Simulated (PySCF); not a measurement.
Single-point calculation of CF2

- system: CF2, multiplicity 3
- method: UKS-based PBE, C def2-TZVP, F def2-TZVP; non-relativistic Hamiltonian; density fitting (PySCF 2.14.0)

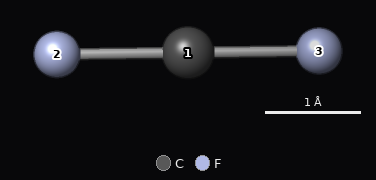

Fig. 1: The structure as given in the input (ball-and-stick view, seen on its broad side; atoms are numbered from 1 in the order of the input). Bond lengths as drawn: C–F 1.39 Å.

**Input**
```python
from pyscf import gto, scf, dft
mol = gto.M(atom='''
C      0.000000     0.000000     0.000000
F      0.000000     0.000000     1.390000
F      0.000000     0.000000    -1.390000''',
    basis={'C': 'def2-TZVP', 'F': 'def2-TZVP'},
    charge=0, spin=2)
mf = dft.UKS(mol, xc='PBE')
mf.grids.atom_grid = (50, 194)
aux = {'C': 'def2-universal-JKFIT', 'F': 'def2-universal-JKFIT'}
mf = mf.density_fit(auxbasis=aux)
mf.conv_tol = 1e-08
mf.diis_space = 10
mf.max_cycle = 60
mf.init_guess = 'minao'
mf.verbose = 4
mf.kernel()
```

The script is an equivalent of the set-up of the self-consistent field. The run itself was carried out by a driver, which started from the orbitals of the step before it where there was one and computed the further properties.

Hardware: 4 threads of Arm Neoverse V1, 24 GiB of memory available, shared host.

Command:
```bash
OMP_NUM_THREADS=4 python axn.py task.json out
```

**Log**
```
init E= -237.699019926573
  beta  nocc = 11  HOMO = -0.445873415885933  LUMO = -0.164903166580988
cycle= 1 E= -237.329328384443  delta_E= 0.37  |g|= 0.467  |ddm|= 1.51
  alpha nocc = 13  HOMO = -0.209425388430436  LUMO = -0.132893924920243
  beta  nocc = 11  HOMO = -0.321584596838664  LUMO = -0.168164865114761
  HOMO = -0.20942538843  LUMO = -0.168164865115  gap/eV = 1.12276
cycle= 2 E= -236.534643478944  delta_E= 0.795  |g|= 1.56  |ddm|= 1.64
  alpha nocc = 13  HOMO = -0.190904010532951  LUMO = -0.0885031460603507
  beta  nocc = 11  HOMO = -0.399360845129458  LUMO = -0.149678758093586
  HOMO = -0.190904010533  LUMO = -0.149678758094  gap/eV = 1.12180
cycle= 3 E= -237.410911513112  delta_E= -0.876  |g|= 0.0523  |ddm|= 1.44
  alpha nocc = 13  HOMO = -0.186524644182473  LUMO = -0.07500311796489
  beta  nocc = 11  HOMO = -0.394928370712157  LUMO = -0.137625156054844
  HOMO = -0.186524644182  LUMO = -0.137625156055  gap/eV = 1.33062
cycle= 4 E= -237.411707608665  delta_E= -0.000796  |g|= 0.0132  |ddm|= 0.0269
  alpha nocc = 13  HOMO = -0.188435503775063  LUMO = -0.0749723292308424
  beta  nocc = 11  HOMO = -0.397265898785453  LUMO = -0.138824930479396
  HOMO = -0.188435503775  LUMO = -0.138824930479  gap/eV = 1.34997
cycle= 5 E= -237.41175140119  delta_E= -4.38e-05  |g|= 0.00489  |ddm|= 0.0157
  alpha nocc = 13  HOMO = -0.186792977661316  LUMO = -0.0728377254793564
  beta  nocc = 11  HOMO = -0.395973074743969  LUMO = -0.136923536189213
  HOMO = -0.186792977661  LUMO = -0.136923536189  gap/eV = 1.35702
cycle= 6 E= -237.411758052507  delta_E= -6.65e-06  |g|= 0.00194  |ddm|= 0.00728
  alpha nocc = 13  HOMO = -0.18741267361285  LUMO = -0.0732905376168951
  beta  nocc = 11  HOMO = -0.39625966840626  LUMO = -0.137272430266198
  HOMO = -0.187412673613  LUMO = -0.137272430266  gap/eV = 1.36439
cycle= 7 E= -237.411760010707  delta_E= -1.96e-06  |g|= 0.000145  |ddm|= 0.00277
  alpha nocc = 13  HOMO = -0.187392886194328  LUMO = -0.0732459543093675
  beta  nocc = 11  HOMO = -0.396236709618027  LUMO = -0.137226842949635
  HOMO = -0.187392886194  LUMO = -0.13722684295  gap/eV = 1.36509
cycle= 8 E= -237.411760025286  delta_E= -1.46e-08  |g|= 3.35e-05  |ddm|= 0.00016
  alpha nocc = 13  HOMO = -0.187398594499747  LUMO = -0.073249638328921
  beta  nocc = 11  HOMO = -0.396243454600543  LUMO = -0.137227438901959
  HOMO = -0.1873985945  LUMO = -0.137227438902  gap/eV = 1.36523
cycle= 9 E= -237.411760026557  delta_E= -1.27e-09  |g|= 5.23e-06  |ddm|= 5.38e-05
  alpha nocc = 13  HOMO = -0.187396447353639  LUMO = -0.0732467920200079
  beta  nocc = 11  HOMO = -0.396242163692094  LUMO = -0.137224974620863
  HOMO = -0.187396447354  LUMO = -0.137224974621  gap/eV = 1.36524
```

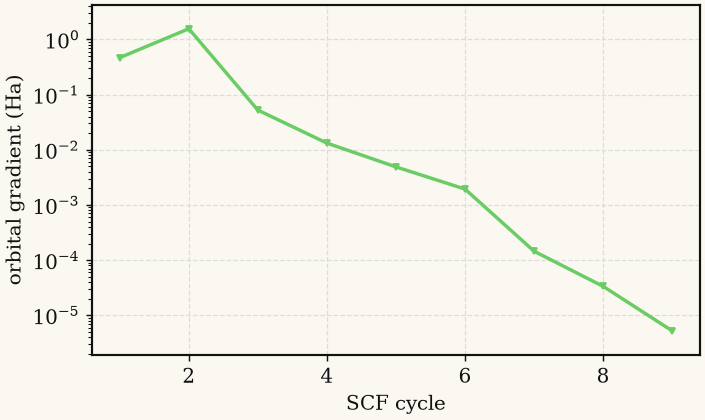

Fig. 2: Convergence of the self-consistent field: orbital gradient against the SCF cycle. The residual comes down, with one marked jump up, by a factor of about 3, at step 2.

```
Extra cycle  E= -237.411760026576  delta_E= -1.93e-11  |g|= 4.6e-06  |ddm|= 1.21e-05
converged SCF energy = -237.411760026576  <S^2> = 2.0082373  2S+1 = 3.0054865
```

**Key numbers**

```json
{"quantity": "outcome", "value": "converged"}
{"quantity": "SCF energy", "value": "−237.411760 hartree"}
{"quantity": "wall time", "value": "4.5 s (CPU time 13 s)"}
{"quantity": "peak memory", "value": "0.36 GiB"}
```
